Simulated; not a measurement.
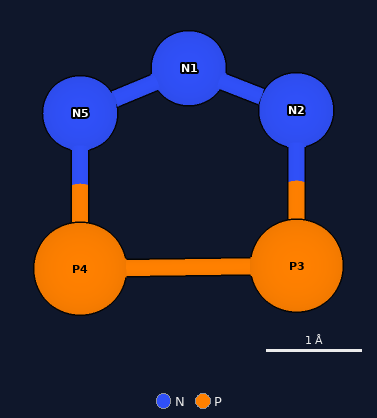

Figure 1. The input geometry of run 1 (ball-and-stick view, seen at a tilt; atoms are numbered from 1 in the order of the input).

**Two runs on P2N3**

System: P2N3, charge −1, multiplicity 3.
Method of run 1: UKS wB97M-V/def2-TZVPPD.

The geometry comes from this level: PBE0-D4/def2-TZVPPD. Text and figures count atoms from 1; the logs count them from 0 in places.

### Input, run 1
```yaml
crystal:
  periodic: [false, false, false]
  atoms:
    - { symbol: "N", position_ang: [-0.07384385, -1.47914483, -0.1950504] }
    - { symbol: "N", position_ang: [1.08851448, -0.96290388, -0.26160815] }
    - { symbol: P, position_ang: [1.17847142, 0.71578977, 0.14219801] }
    - { symbol: P, position_ang: [-1.09946934, 0.82330714, 0.1874922] }
    - { symbol: "N", position_ang: [-1.18413271, -0.85561821, -0.21646166] }
magnetization:
  spin_polarized: true
  initial_magnetization: 2
total_charge: -1
basis:
  gaussian: { orbitals: def2-TZVPPD.json }
hamiltonian:
  xc: { name: wB97M-V }
```

Command:
```bash
dft run input.yaml --threads 4 --pin off --max-ram 10240MiB --backend cpu --events-out ev --progress --plain --runs-dir out
```

Hardware: 4 threads of Arm Neoverse N1, 98 GiB of memory available, shared host.

### Output (run 1)
```
Engine: dft, aarch64-unknown-linux-gnu
Functional definition: wB97M-V
  parameter omega = 0.3/bohr
  parameter cx = 0.15
  parameter cx01 = 1.007
  parameter cx10 = 0.259
  parameter css00 = 0.443
  parameter css04 = -1.437
  parameter css10 = -4.535
  parameter css20 = -3.390
  parameter css43 = 4.278
  parameter cos00 = 1.000
  parameter cos10 = 1.358
  parameter cos20 = 2.924
  parameter cos21 = -8.812
  parameter cos60 = -1.390
  parameter cos61 = 9.142
  parameter b = 6.0
  parameter c = 0.01
  gx(w, u) = 1 - cx + cx01*u + cx10*w
  gss(w, u) = css00 + css04*u^4 + css10*w + css20*w^2 + css43*w^4*u^3
  gos(w, u) = cos00 + cos10*w + (cos20 + cos21*u)*w^2 + (cos60 + cos61*u)*w^6
  exchange = spin_sum(e_x_unif_sr(omega)*gx(b97_w, b97_u_x)) + cx*exact_x_sr(omega) + exact_x_lr(omega)
  correlation = spin_sum(e_c_pw_mod_same_spin*gss(b97_w, b97_u_same))
      + integral(e_c_pw_mod_opposite_spin*gos(b97_w_opposite, b97_u_opposite)) + vv10(b, c)
1187 factors; their error is unknown
257 factors; integrals over basis functions are off by at most 1.3e-5 eV
mean field evaluation 1: about -23042.6841 eV, gradient 2.3e1 eV
mean field evaluation 2: about -23042.1643 eV, gradient 2.9e1 eV
mean field evaluation 4: about -23045.2551 eV, gradient 1.9e0 eV
mean field evaluation 8: about -23045.3542 eV, gradient 3.4e-1 eV
mean field evaluation 16: about -23045.4034 eV, gradient 2.2e-1 eV
mean field evaluation 32: about -23045.4054 eV, gradient 1.6e-4 eV
mean field -23045.40543297 eV, -846.9030289249 hartree, gradient 2.5e-5 eV, S^2 2.025171; 6 other end points of the search recorded, 0 dependent functions left out
reference -23045.40547701 eV, -846.9030305433 hartree; 27, 25 occupied and 180, 182 virtual orbitals, 1187 factors
Total energy: -23045.40547701 eV, -846.9030305433 hartree
```

Run 2 used a changed input.

### The two runs side by side

| quantity | run 1 | run 2 |
| --- | --- | --- |
| outcome | converged | converged |
| total energy (hartree) | −846.903031 | −843.213427 |
| ⟨S²⟩ | 2.025 | 2.004 |
| basis functions | 207 | 207 |
| wall time (shared host) | 76 s | 8 s |

Which change of the input explains these differences?

The change (lines with − go, lines with + come):
```diff
-  xc: { name: wB97M-V }
+  xc: lda
```

The total energies belong to different methods, so their difference says nothing on which is more stable or more accurate. The functional changes from wB97M-V to LDA. On the same kind of shared host run 2 took about 0.11 times as long.

### Output (run 2)
```
Engine: dft, aarch64-unknown-linux-gnu
Functional definition: SPW92
  exchange = slater_x
  correlation = pw_c
1169 factors; their error is unknown
mean field evaluation 1: about -22942.9332 eV, gradient 2.4e1 eV
mean field evaluation 2: about -22932.4572 eV, gradient 5.4e1 eV
mean field evaluation 4: about -22943.5642 eV, gradient 1.7e1 eV
mean field evaluation 8: about -22945.0299 eV, gradient 1.1e-1 eV
mean field evaluation 16: about -22945.0062 eV, gradient 2.1e-3 eV
mean field evaluation 32: about -22942.3666 eV, gradient 1.5e1 eV
mean field evaluation 64: about -22944.5360 eV, gradient 2.6e0 eV
mean field -22945.00621341 eV, -843.2134256592 hartree, gradient 3.4e-5 eV, S^2 2.004188; 8 other end points of the search recorded, 0 dependent functions left out
reference -22945.00624865 eV, -843.2134269541 hartree; 27, 25 occupied and 180, 182 virtual orbitals, 1169 factors
Total energy: -22945.00624865 eV, -843.2134269541 hartree
```
